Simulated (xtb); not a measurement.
## Run report: CH5AlBF, geometry relaxation (part 1 of 4)

The run: geometry relaxation of CH5AlBF. Method and program: GFN2-xTB, ddCOSMO solvent dmso (xtb 6.7.1).

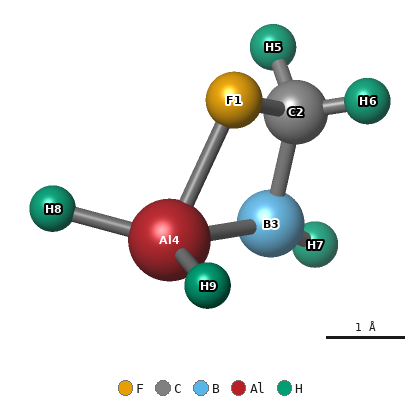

Fig. 1: The structure as given in the input (ball-and-stick view, seen at a tilt; atoms are numbered from 1 in the order of the input). Sticks mark near contacts. Bond lengths as drawn: Al–B 2.14 Å, Al–F 2.00 Å, Al–H 1.57 Å, B–C 1.58 Å, B–H 1.17 Å, C–F 1.46 Å and C–H 0.98 to 1.09 Å.

Input file (coord):
```
$coord angs
    -1.1342590     0.4794810    -0.3586580  F
     0.2107520     0.9789310    -0.6104990  C
     1.1951190     0.0269340     0.1799590  B
    -0.5566190    -1.0230600     0.8218670  Al
     0.3061200     0.9705450    -1.6985520  H
     0.1861330     1.9142790    -0.3091560  H
     2.3299450     0.3064690     0.0691350  H
    -1.1494480    -2.2331480     0.0237670  H
    -1.3210150    -0.6357000     2.1327730  H
$end
```

File xcontrol:
```
$opt
   maxcycle=100
$end
```

Machine: 1 thread of AMD EPYC (Zen 5), 16 GiB of memory available, shared host.

Launch command:
```bash
xtb coord -v --gfn 2 --input xcontrol --cosmo dmso --opt vtight > out.txt 2> xtb.err
```

Output:
```
* xtb version 6.7.1
$$$$$$$$$$$$$$$$$$$$$$$$$$$$$$$$$$$$$$$$$$$$$$$$$$$$$$$$$$$$$$$$$$$$$$$$
 CONSTRAINTS & SCANS: DEBUG SECTION
$$$$$$$$$$$$$$$$$$$$$$$$$$$$$$$$$$$$$$$$$$$$$$$$$$$$$$$$$$$$$$$$$$$$$$$$
   ID    Z sym.   atoms
    1    9 F      1
    2    6 C      2
    3    5 B      3
    4   13 Al     4
    5    1 H      5-9
$$$$$$$$$$$$$$$$$$$$$$$$$$$$$$$$$$$$$$$$$$$$$$$$$$$$$$$$$$$$$$$$$$$$$$$$

           -------------------------------------------------
          |                Calculation Setup                |
           -------------------------------------------------

          program call               : xtb coord -v --gfn 2 --input xcontrol --cosmo dmso --opt vtight
          coordinate file            : coord
          xtbhome directory          : .
          path for xtb               : [file]
          xcontrol input file        : xcontrol
          omp threads                :                     1

molecular fragmentation (1/2 indicates fragments):
111112112
# atoms in fragment 1/2:     7     2
 fragment masses (1/2) :       71.83        2.02
CMA distance (Bohr)    :   2.130
constraining FC (au)   :  0.0500

           -------------------------------------------------
          |                 G F N 2 - x T B                 |
           -------------------------------------------------

      * Hamiltonian:
        H0-scaling (s, p, d)           1.850000    2.230000    2.230000
        zeta-weighting                 0.500000
      * Dispersion:
        s8                             2.700000
        a1                             0.520000
        a2                             5.000000
        s9                             5.000000
      * Repulsion:
        kExp                           1.500000    1.000000
        rExp                           1.000000
      * Coulomb:
        alpha                          2.000000
        third order                    shell-resolved
        anisotropic                    true
        a3                             3.000000
        a5                             4.000000
        cn-shift                       1.200000
        cn-exp                         4.000000
        max-rad                        5.000000

      * Solvation model:               COSMO
        Solvent                        dmso
        Parameter file                 internal GFN2-xTB/ALPB+COSMO
        Dielectric constant                4.6680E+01
        Reference state                gsolv [1 M gas/solution]
        Free energy shift                  0.0000E+00 Eh       0.0000E+00 kcal/mol
        Temperature                        2.9815E+02 K
        Density                            1.1000E+00 kg/L
        Solvent mass                       7.8130E+01 g/mol
        vdW Radii scaling                  1.0000E+00
        Surface tension                    1.0000E-05 Eh       1.5569E+01 dyn/cm
        Grid points                               230 per atom

          ...................................................
          :                      SETUP                      :
          :.................................................:
          :  # basis functions                  27          :
          :  # atomic orbitals                  26          :
          :  # shells                           14          :
          :  # electrons                        22          :
          :  max. iterations                   250          :
          :  Hamiltonian                  GFN2-xTB          :
          :  restarted?                      false          :
          :  GBSA solvation                   true          :
          :  PC potential                    false          :
          :  electronic temp.          300.0000000     K    :
          :  accuracy                    1.0000000          :
          :  -> integral cutoff          0.2500000E+02      :
          :  -> integral neglect         0.1000000E-07      :
          :  -> SCF convergence          0.1000000E-05 Eh   :
          :  -> wf. convergence          0.1000000E-03 e    :
          :  Broyden damping             0.4000000          :
          :  net charge                          0          :
          :  unpaired electrons                  0          :
          ...................................................

 iter      E             dE          RMSdq      gap      omega  full diag
   1    -11.5379657 -0.115380E+02  0.174E+01    2.16       0.0  T
   2    -11.6945747 -0.156609E+00  0.106E+01    1.37       1.0  T
   3    -11.7364850 -0.419103E-01  0.797E+00    2.09       1.0  T
   4    -11.7798352 -0.433501E-01  0.229E+00    1.94       1.0  T
   5    -11.7850818 -0.524664E-02  0.120E+00    2.04       1.0  T
   6    -11.7864386 -0.135685E-02  0.584E-01    2.03       1.0  T
   7    -11.7870974 -0.658802E-03  0.355E-01    2.03       1.0  T
   8    -11.7873155 -0.218093E-03  0.191E-01    2.02       1.0  T
   9    -11.7874512 -0.135701E-03  0.309E-02    2.01       1.1  T
  10    -11.7874679 -0.166187E-04  0.544E-03    2.01       6.1  T
  11    -11.7874750 -0.714984E-05  0.129E-03    2.01      25.7  T
  12    -11.7874739  0.112231E-05  0.775E-04    2.01      43.0  T
  13    -11.7874724  0.153695E-05  0.779E-05    2.01     427.6  T
  14    -11.7874727 -0.300782E-06  0.145E-04    2.01     229.7  T
  15    -11.7874725  0.195877E-06  0.110E-05    2.01    3016.7  T

   *** convergence criteria satisfied after 15 iterations ***

         #    Occupation            Energy/Eh            Energy/eV
      -------------------------------------------------------------
         1        2.0000           -0.8483241             -23.0841
       ...           ...                  ...                  ...
         5        2.0000           -0.5589556             -15.2100
         6        2.0000           -0.4918610             -13.3842
         7        2.0000           -0.4853404             -13.2068
         8        2.0000           -0.4836971             -13.1621
         9        2.0000           -0.4354424             -11.8490
        10        2.0000           -0.4107472             -11.1770
        11        2.0000           -0.3582501              -9.7485 (HOMO)
        12                         -0.2843488              -7.7375 (LUMO)
        13                         -0.1860269              -5.0621
        14                         -0.1649852              -4.4895
        15                         -0.1018805              -2.7723
        16                         -0.0997496              -2.7143
       ...                                ...                  ...
        26                          0.9926405              27.0111
      -------------------------------------------------------------
                  HL-Gap            0.0739014 Eh            2.0110 eV
             Fermi-level           -0.3212994 Eh           -8.7430 eV

 SCC (total)                   0 d,  0 h,  0 min,  0.051 sec
 SCC setup                      ...        0 min,  0.000 sec (  0.581%)
 Dispersion                     ...        0 min,  0.000 sec (  0.060%)
 classical contributions        ...        0 min,  0.000 sec (  0.023%)
 integral evaluation            ...        0 min,  0.000 sec (  0.770%)
 iterations                     ...        0 min,  0.046 sec ( 90.405%)
 molecular gradient             ...        0 min,  0.003 sec (  5.594%)
 printout                       ...        0 min,  0.001 sec (  2.551%)

         :::::::::::::::::::::::::::::::::::::::::::::::::::::
         ::                     SUMMARY                     ::
         :::::::::::::::::::::::::::::::::::::::::::::::::::::
         :: total energy             -11.690089383336 Eh    ::
         :: total w/o Gsasa/hb       -11.676445713710 Eh    ::
         :: gradient norm              0.127268246382 Eh/a0 ::
         :: HOMO-LUMO gap              2.010958143514 eV    ::
         ::.................................................::
         :: HOMO orbital eigv.        -9.748481555496 eV    ::
         :: LUMO orbital eigv.        -7.737523411982 eV    ::
         ::.................................................::
         :: SCC energy               -11.787470190570 Eh    ::
         :: -> isotropic ES            0.052369876530 Eh    ::
         :: -> anisotropic ES          0.004857187221 Eh    ::
         :: -> anisotropic XC         -0.005964082813 Eh    ::
         :: -> dispersion             -0.004319390651 Eh    ::
         :: -> Gsolv                  -0.024589737804 Eh    ::
         ::    -> Gelec               -0.010946068178 Eh    ::
         ::    -> Gsasa               -0.013643669626 Eh    ::
         ::    -> Ghb                  0.000000000000 Eh    ::
         ::    -> Gshift               0.000000000000 Eh    ::
         :: repulsion energy           0.097380807234 Eh    ::
         :: add. restraining           0.000000000000 Eh    ::
         :: total charge               0.000000000000 e     ::
         ::.................................................::
         :: atomisation energy         1.628133349239 Eh    ::
         :::::::::::::::::::::::::::::::::::::::::::::::::::::

      -----------------------------------------------------------
     |                   =====================                   |
     |                        A N C O P T                        |
     |                   =====================                   |
     |               Approximate Normal Coordinate               |
     |                Rational Function Optimizer                |
      -----------------------------------------------------------
      -----------------------------------------------------------
     |                   =====================                   |
     |                        A N C O P T                        |
     |                   =====================                   |
     |               Approximate Normal Coordinate               |
     |                Rational Function Optimizer                |
      -----------------------------------------------------------

          ...................................................
          :                      SETUP                      :
          :.................................................:
          :   optimization level         verytight          :
          :   max. optcycles                   100          :
          :   ANC micro-cycles                  20          :
          :   degrees of freedom                21          :
          :.................................................:
          :   RF solver                   davidson          :
          :   write xtbopt.log                true          :
          :   linear?                        false          :
          :   energy convergence         0.1000000E-06 Eh   :
          :   grad. convergence          0.2000000E-03 Eh/α :
          :   maxmium RF displ.          1.0000000          :
          :   Hlow (freq-cutoff)         0.1000000E-01      :
          :   Hmax (freq-cutoff)         5.0000000          :
          :   S6 in model hess.         20.0000000          :
          ...................................................

generating ANC from exact Hessian ...
Using Lindh-Hessian (1995)
 Shifting diagonal of input Hessian by    7.4915766546005454E-003
 Lowest  eigenvalues of input Hessian
    0.000000    0.000000    0.000000    0.000000    0.000000    0.000000
    0.010000    0.010734    0.014028    0.015600    0.018858    0.020726
    0.037295    0.067228    0.091016    0.106108    0.130044    0.188571
 Highest eigenvalues
    0.408443    0.472374    0.754974    1.109406    1.174273    1.389642

........................................................................
.............................. CYCLE    1 ..............................
........................................................................

 iter      E             dE          RMSdq      gap      omega  full diag
   1    -11.7874724 -0.117875E+02  0.103E-05    2.01       0.0  T
   2    -11.7874724  0.211070E-07  0.328E-06    2.01   10172.5  T
   3    -11.7874724 -0.132992E-07  0.418E-06    2.01    7970.2  T
     SCC iter.                  ...        0 min,  0.005 sec
     gradient                   ...        0 min,  0.003 sec
 * total energy  :   -11.6900894 Eh     change        0.3190993E-07 Eh
   gradient norm :     0.1272681 Eh/α   predicted     0.0000000E+00 (-100.00%)
   displ. norm   :     0.2282217 α      lambda       -0.1583585E-01
   maximum displ.:     0.1500336 α      in ANC's #4, #21, #7, ...

........................................................................
.............................. CYCLE    2 ..............................
........................................................................

 iter      E             dE          RMSdq      gap      omega  full diag
   1    -11.7774432 -0.117774E+02  0.151E+00    1.99       0.0  T
   2    -11.7772813  0.161888E-03  0.108E+00    1.99       1.0  T
   3    -11.7784233 -0.114198E-02  0.195E-01    1.97       1.0  T
   4    -11.7778605  0.562772E-03  0.305E-01    1.99       1.0  T
   5    -11.7786738 -0.813223E-03  0.404E-02    1.98       1.0  T
   6    -11.7785664  0.107342E-03  0.343E-02    1.98       1.0  T
   7    -11.7786470 -0.805637E-04  0.477E-03    1.98       7.0  T
   8    -11.7786411  0.588238E-05  0.193E-03    1.98      17.3  T
   9    -11.7786393  0.182982E-05  0.469E-04    1.98      71.1  T
  10    -11.7786395 -0.198356E-06  0.161E-04    1.98     207.4  T
  11    -11.7786401 -0.611631E-06  0.425E-05    1.98     785.2  T
     SCC iter.                  ...        0 min,  0.031 sec
     gradient                   ...        0 min,  0.002 sec
 * total energy  :   -11.6990413 Eh     change       -0.8951971E-02 Eh
   gradient norm :     0.0260608 Eh/α   predicted    -0.8330330E-02 (  -6.94%)
   displ. norm   :     0.1516013 α      lambda       -0.1127875E-02
   maximum displ.:     0.1234628 α      in ANC's #3, #4, #6, ...

........................................................................
.............................. CYCLE    3 ..............................
........................................................................

 iter      E             dE          RMSdq      gap      omega  full diag
   1    -11.7752975 -0.117753E+02  0.925E-01    1.98       0.0  T
   2    -11.7755985 -0.300983E-03  0.738E-01    1.96       1.0  T
   3    -11.7755372  0.612920E-04  0.342E-01    1.97       1.0  T
   4    -11.7760641 -0.526928E-03  0.987E-02    1.96       1.0  T
   5    -11.7758399  0.224232E-03  0.342E-02    1.97       1.0  T
   6    -11.7758932 -0.532612E-04  0.186E-02    1.97       1.8  T
   7    -11.7759069 -0.137101E-04  0.533E-03    1.97       6.3  T
   8    -11.7759121 -0.524402E-05  0.180E-03    1.97      18.5  T
   9    -11.7759129 -0.800452E-06  0.112E-03    1.97      29.9  T
  10    -11.7759114  0.148610E-05  0.162E-04    1.97     205.2  T
  11    -11.7759116 -0.208721E-06  0.373E-05    1.97     894.8  T
  12    -11.7759117 -0.840050E-08  0.243E-05    1.97    1370.9  T
     SCC iter.                  ...        0 min,  0.031 sec
     gradient                   ...        0 min,  0.003 sec
 * total energy  :   -11.6995854 Eh     change       -0.5441246E-03 Eh
   gradient norm :     0.0077665 Eh/α   predicted    -0.5768997E-03 (   6.02%)
   displ. norm   :     0.0907474 α      lambda       -0.3259971E-03
   maximum displ.:     0.0500517 α      in ANC's #3, #4, #6, ...
```

Cost: the xtb run behind this (9 atoms in its input) took 0.41 s (wall time) on one thread of AMD EPYC 9R45 (Zen 5). The machine was shared with other jobs, which can slow a run.
